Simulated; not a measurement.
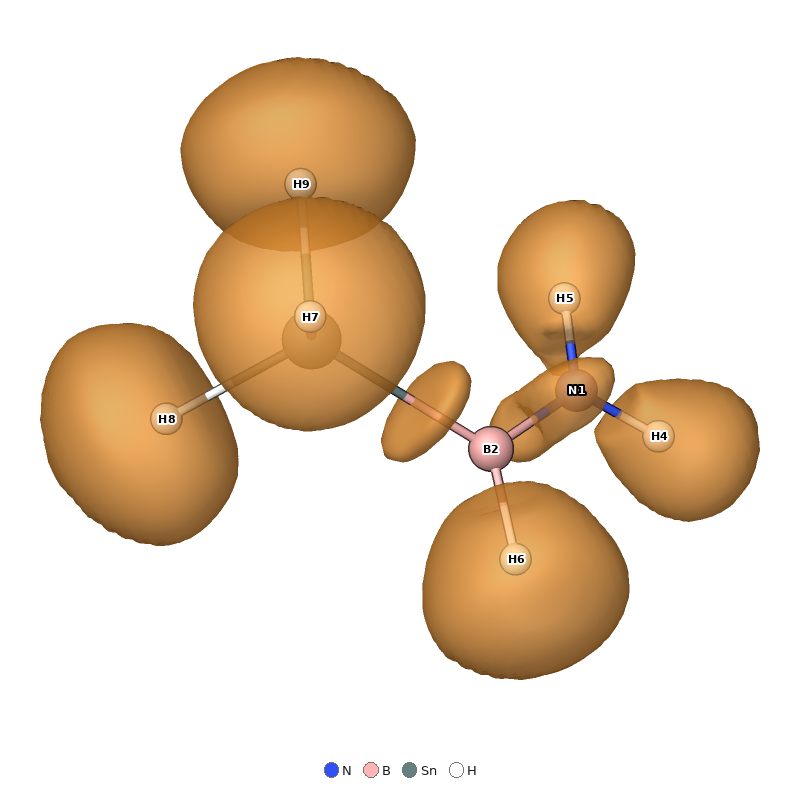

Figure. BH6NSn (SMILES N[BH][SnH3]). Isosurface of the electron localisation function at 0.85 (orange), seen at a tilt. Core shells and regions of very low density are left out.

Core potentials replace the inner electrons of Sn.

Theory: RKS PBE/def2-SVP.

```xyz
9

N    -0.6113    1.2961   -1.0201
B     0.2584    0.2153   -0.8859
Sn    0.3166   -0.9703    1.0446
H    -0.6706    1.8587   -1.8729
H    -1.2523    1.6121   -0.2896
H     0.9779   -0.0695   -1.8262
H     1.8744   -0.9496    1.8060
H    -0.0834   -2.6433    0.8249
H    -0.8095   -0.3494    2.2192
```

### Identify the bonds, lone pairs and shells in this picture.

At this value the surface marks out one region between bonded B–N atoms (shared pairs), six regions around hydrogen nuclei and one lobe of the valence shell of B pointing towards Sn (polar bonds).

Values along some short contacts:
B–N (1.39 Å): the ELF peaks at about 0.95 between the atoms: a polar covalent bond. Sn–B (2.27 Å): the ELF peaks at about 0.95 in the valence shell of B, 0.8 Å from its nucleus, and drops to about 0.20 between the two atoms.

Run time: the PBE/def2-SVP relaxation behind this (9 atoms in its input) took 33 s on one thread of Arm Neoverse V2. The command was `dft run input.yaml --threads 1 --pin off --max-ram 2048MiB --backend cpu --events-out ev --progress --plain --runs-dir out`. The host was shared with other jobs. The program was a development build.
